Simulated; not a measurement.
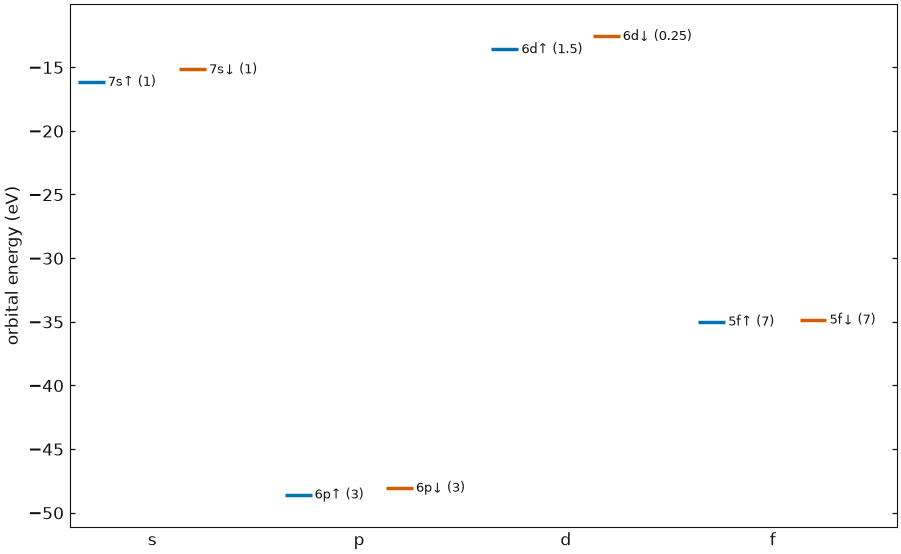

Fig. 1: The outer levels are drawn (occupations in brackets, up spins at the left of each column and down spins at the right). The highest occupied level is 6d down at −12.6 eV. The highest 6 occupied levels, from the top down, are 6d down (−12.6 eV), 6d up (−13.6 eV), 7s down (−15.2 eV), 7s up (−16.2 eV), 5f down (−34.8 eV), 5f up (−35.0 eV). The largest exchange splitting (down less up) among the shells drawn in both spins is that of 6d, 1.03 eV.

Run report: Db (charge +1.25), atomic calculation

- system: Db with charge +1.25 in the configuration [Rn] 5f14 6d1.75 7s2 (6d: 1.5 up, 0.25 down).
- method: scalar-relativistic Kohn-Sham, SCAN, spin-polarised, spherical densities, finite nucleus (the in-house radial solver)

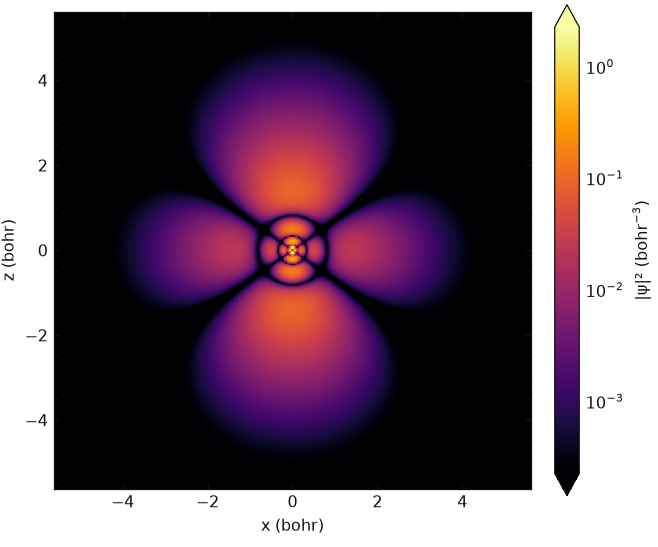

Fig. 2: One occupied orbital of down spin is shown. In the xz plane through the nucleus, the colour gives |ψ|² on a logarithmic scale. The radial function comes from the spherical calculation and is multiplied by a real spherical harmonic; the overall sign is chosen so that the largest lobe of P(r) is positive; at the scalar-relativistic level it is the large component. It is 6d(z²) of down spin. It has two nodal cones about z and 3 radial nodes, at r = 0.129, 0.335 and 0.817 bohr. The outermost maximum of P² lies at 1.72 bohr, ⟨r⟩ = 2.19 bohr, 90 % of the charge lies within 3.36 bohr, and the eigenvalue is −12.6 eV, with 0.25 electrons in the shell for this spin.

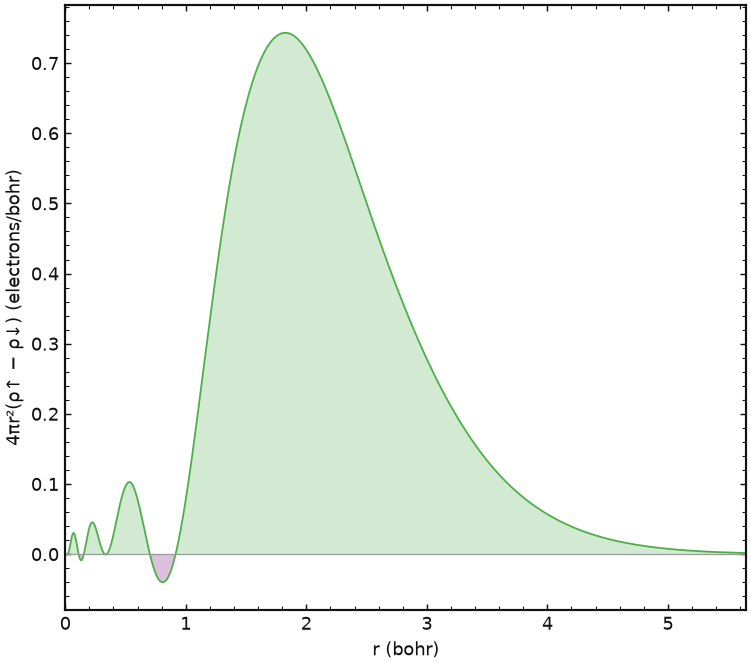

Fig. 3: The radial spin density. The curve integrates to 1.25 unpaired electrons, held by 6d (+1.25). Its largest value, 0.743 electrons/bohr, lies near r = 1.8 bohr. Regions of the opposite sign hold 0.0059 electrons in all, from the polarisation of filled shells.

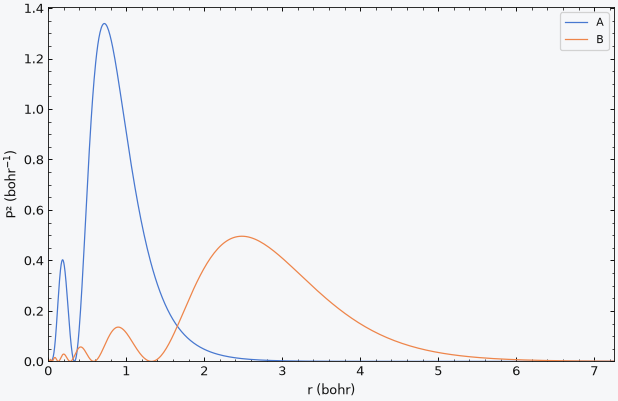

Fig. 4: The radial probability densities P² of 5f up and 7s up. A is 5f up; B is 7s up. 5f up: outer maximum at 0.720 bohr, ⟨r⟩ = 0.898 bohr, 1 node, eigenvalue −35.0 eV; 7s up: outer maximum at 2.48 bohr, ⟨r⟩ = 2.79 bohr, 6 nodes, eigenvalue −16.2 eV. The innermost lobes are too small to be seen at this scale.

Input and output of the run follow.

The input:
```
Z 105
configuration [Rn] 5f14 7s2 6d1.5 6d0.25
relativity scalar-relativistic
functional scan,scan
spin polarised
nucleus finite rms 5.9599 fm
c 137.035999084
```

Energies in input and log are in hartree, lengths in bohr (the nuclear radius in fm).

Log:
```
1s      1   1.0000       -5946.03244220
2s      1   1.0000       -1175.41381764
2p      1   3.0000        -921.11344368
3s      1   1.0000        -309.92482651
3p      1   3.0000        -241.15160040
3d      1   5.0000        -193.33945696
4s      1   1.0000         -85.64003378
4p      1   3.0000         -63.27017399
4d      1   5.0000         -44.96230477
4f      1   7.0000         -27.10952502
5s      1   1.0000         -20.86689805
5p      1   3.0000         -13.61468634
5d      1   5.0000          -7.16669584
5f      1   7.0000          -1.28600390
6s      1   1.0000          -3.47492377
6p      1   3.0000          -1.78533012
7s      1   1.0000          -0.59368820
6d      1   1.5000          -0.49940204
1s      2   1.0000       -5946.03242047
2s      2   1.0000       -1175.41317147
2p      2   3.0000        -921.11276545
3s      2   1.0000        -309.92470308
3p      2   3.0000        -241.15141225
3d      2   5.0000        -193.33896790
4s      2   1.0000         -85.63912320
4p      2   3.0000         -63.26950296
4d      2   5.0000         -44.96146678
4f      2   7.0000         -27.10868378
5s      2   1.0000         -20.86394017
5p      2   3.0000         -13.61272391
5d      2   5.0000          -7.16527971
5f      2   7.0000          -1.28044631
6s      2   1.0000          -3.46577514
6p      2   3.0000          -1.76588895
7s      2   1.0000          -0.55778654
6d      2   0.2500          -0.46149880
Etot -39453.716624445195
Ekin 49662.5683842277
Encl -102821.03075277152
Eh 14308.979296433921
Exc -604.2335523352979
err 3.5035134365173983e-06
it 38
```

Orbitals:

```tsv
orbital	occupation	energy (eV)	⟨r⟩ (bohr)	outer maximum (bohr)
1s up	1	−161799.8	0.01105	0.00621
1s down	1	−161799.8	0.01105	0.00621
2s up	1	−31984.6	0.04632	0.0388
2s down	1	−31984.6	0.04632	0.0388
2p up	3	−25064.8	0.04520	0.0348
2p down	3	−25064.8	0.04520	0.0348
3s up	1	−8433.5	0.1202	0.111
3s down	1	−8433.5	0.1202	0.111
3p up	3	−6562.1	0.1278	0.117
3p down	3	−6562.1	0.1278	0.117
3d up	5	−5261.0	0.1174	0.0970
3d down	5	−5261.0	0.1174	0.0970
4s up	1	−2330.4	0.2571	0.246
4s down	1	−2330.4	0.2571	0.246
4p up	3	−1721.7	0.2832	0.270
4p down	3	−1721.7	0.2832	0.270
4d up	5	−1223.5	0.2926	0.273
4d down	5	−1223.5	0.2926	0.273
4f up	7	−737.688	0.2807	0.232
4f down	7	−737.665	0.2807	0.232
5s up	1	−567.817	0.5164	0.496
5s down	1	−567.737	0.5164	0.496
5p up	3	−370.474	0.5889	0.561
5p down	3	−370.421	0.5889	0.561
5d up	5	−195.016	0.6730	0.620
5d down	5	−194.977	0.6730	0.620
6s up	1	−94.557	1.119	1.03
6s down	1	−94.309	1.117	1.03
6p up	3	−48.581	1.423	1.25
6p down	3	−48.052	1.415	1.25
5f up	7	−34.994	0.8981	0.720
5f down	7	−34.843	0.8949	0.720
7s up	1	−16.155	2.791	2.48
7s down	1	−15.178	2.863	2.53
6d up	1.5	−13.589	2.197	1.75
6d down	0.25	−12.558	2.194	1.72
```

Slater integrals of the outer shells (hartree):

| integral | value |
| --- | --- |
| F0(6d,6d) | 0.4123 |
| F2(6d,6d) | 0.2173 |
| F4(6d,6d) | 0.1437 |
| F0(6d,7s) | 0.3544 |
| G2(6d,7s) | 0.1367 |
| F0(6d,5f) | 0.5201 |
| F2(6d,5f) | 0.1487 |
| F4(6d,5f) | 0.0737 |
| G1(6d,5f) | 0.0639 |
| G3(6d,5f) | 0.0516 |
| G5(6d,5f) | 0.0399 |
| F0(7s,7s) | 0.3224 |
| F0(7s,5f) | 0.4108 |
| G3(7s,5f) | 0.0212 |
| F0(5f,5f) | 1.0112 |
| F2(5f,5f) | 0.5061 |
| F4(5f,5f) | 0.3331 |
| F6(5f,5f) | 0.2457 |

Results in brief:

- outcome: converged
- total energy: −39453.7166 hartree
- kinetic energy: 49662.5684 hartree
- electron–nucleus energy: −102821.0308 hartree
- Hartree energy: 14308.9793 hartree
- exchange–correlation energy: −604.233552 hartree
- radius at density 0.001 e/bohr³: 4.41 bohr
- SCF iterations: 38
- hardware: 1 CPU thread, shared host
- wall time: 1.1 s
